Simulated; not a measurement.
**C4H12Ga2O (SMILES [CH3][Ga]([CH3])[O][Ga]([CH3])[CH3]): density, localisation and related maps**

The calculation's input:

```
crystal:
  periodic: [false, false, false]
  atoms:
    - {symbol: C, position_ang: [-1.096315, -2.889603, -1.579964]}
    - {symbol: Ga, position_ang: [-0.263144, -1.156587, -1.185047]}
    - {symbol: C, position_ang: [1.001867, -0.144942, -2.308019]}
    - {symbol: O, position_ang: [-0.745094, -0.428501, 0.373555]}
    - {symbol: Ga, position_ang: [-0.160669, 0.914327, 1.396694]}
    - {symbol: C, position_ang: [-1.385170, 1.450804, 2.834085]}
    - {symbol: C, position_ang: [1.615376, 1.663282, 0.984771]}
    - {symbol: H, position_ang: [-1.764505, -3.185653, -0.770967]}
    - {symbol: H, position_ang: [-1.668010, -2.840835, -2.510313]}
    - {symbol: H, position_ang: [-0.334806, -3.663104, -1.709578]}
    - {symbol: H, position_ang: [1.155744, -0.615223, -3.280493]}
    - {symbol: H, position_ang: [1.969602, -0.067062, -1.805661]}
    - {symbol: H, position_ang: [0.637321, 0.872901, -2.467932]}
    - {symbol: H, position_ang: [-2.294168, 0.849518, 2.805966]}
    - {symbol: H, position_ang: [-1.655850, 2.505492, 2.738096]}
    - {symbol: H, position_ang: [-0.910748, 1.327193, 3.811074]}
    - {symbol: H, position_ang: [1.920732, 2.420575, 1.708564]}
    - {symbol: H, position_ang: [2.367325, 0.869946, 0.974667]}
    - {symbol: H, position_ang: [1.610532, 2.117471, -0.009489]}
basis:
  gaussian: {orbitals: def2-TZVPP}
hamiltonian: {xc: pbe0, dispersion: d4}
output: {orbitals: {seedname: orbitals}}
```

Launched as:

```sh
dft run in.yaml --threads 5 --pin off --events-out ev --progress --plain --max-ram 66560MiB --backend cuda --devices 0, --max-vram 37GiB
```

Geometry: PBE0-D4/def2-TZVP.

Level of theory: RKS PBE0-D4/def2-TZVPP.

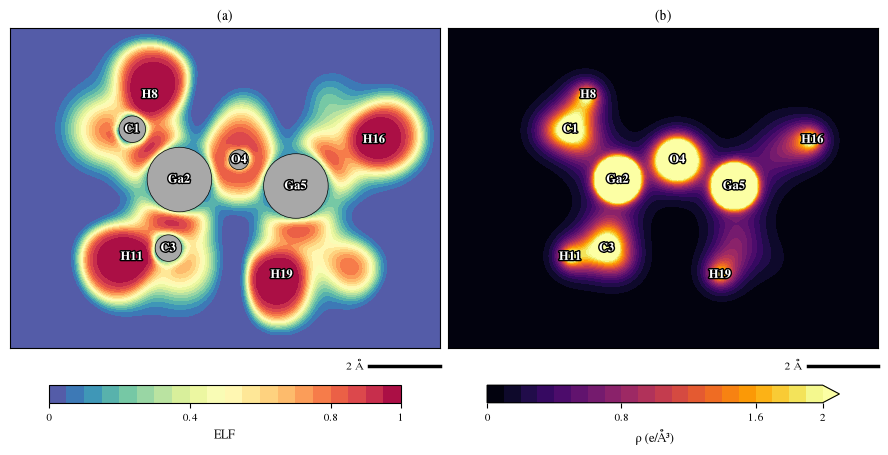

Figure 1. (a) electron localisation function; (b) total electron density on the plane of atoms Ga2, C3 and H11. Grey discs cover the atomic cores in the ELF map.

Question: What does the map show?

Answer:
- The plane passes through C, Ga, O and H nuclei.
- Ga–O (1.79 Å): the density is about 0.9 e/Å³ at the midpoint; the ELF peaks at about 0.85 in the valence shell of O, 0.6 Å from its nucleus, and is about 0.20 at the midpoint.
- C–Ga (1.96 Å): the density is about 0.79 e/Å³ at the midpoint; the ELF peaks at about 0.90 in the valence shell of C, 0.7 Å from its nucleus, and is about 0.55 at the midpoint.
- C–H (1.09 Å): ρ at the midpoint is about 2 e/Å³; the ELF climbs to about 1 towards the hydrogen, as it does in any bond to H (an ordinary covalent bond to hydrogen).
- The ELF also peaks beside O4, away from the bonds: lone-pair regions.

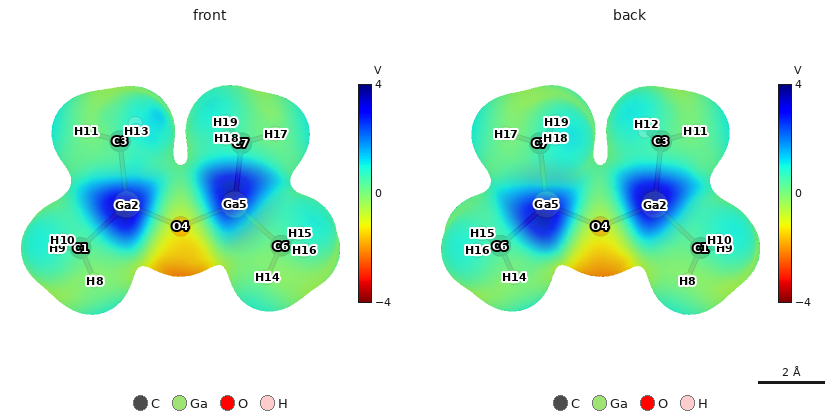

Figure 2. The molecular electrostatic potential painted on the density surface at 0.004 e/bohr³, seen from the front and from behind; the colour scale runs from red (negative) to blue (positive).

Question: Where is the surface potential most negative and most positive?

Answer: The most negative region (about −2.1 V) lies over O4, the most positive (about +3.4 V) over Ga2 and Ga5. O4 is a likely acceptor of a hydrogen bond.

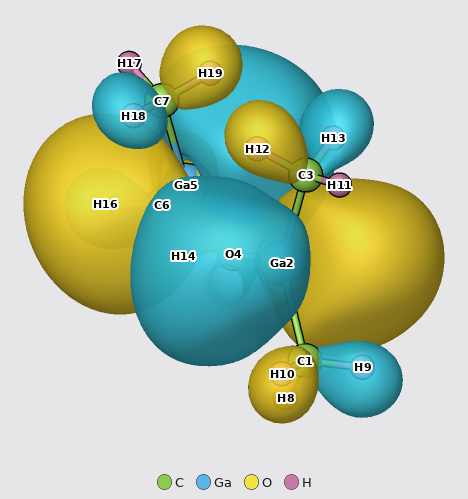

Figure 3. The LUMO at ±0.04 Å⁻³ᐟ² (yellow and cyan are the two phases), seen at an oblique angle.

Question: What is the character of this orbital?

Answer: Its weight (Hirshfeld) is mainly on Ga2 (about 35 %) and Ga5 (about 35 %). Its energy is −0.26 eV.

Timing: the PBE0-D4/def2-TZVPP single point behind this (19 atoms in its input) needed 7 s of wall time on one NVIDIA H100 GPU, with 5 threads of AMD EPYC 7R13. The host and GPU were shared with other jobs. The program was a development build.
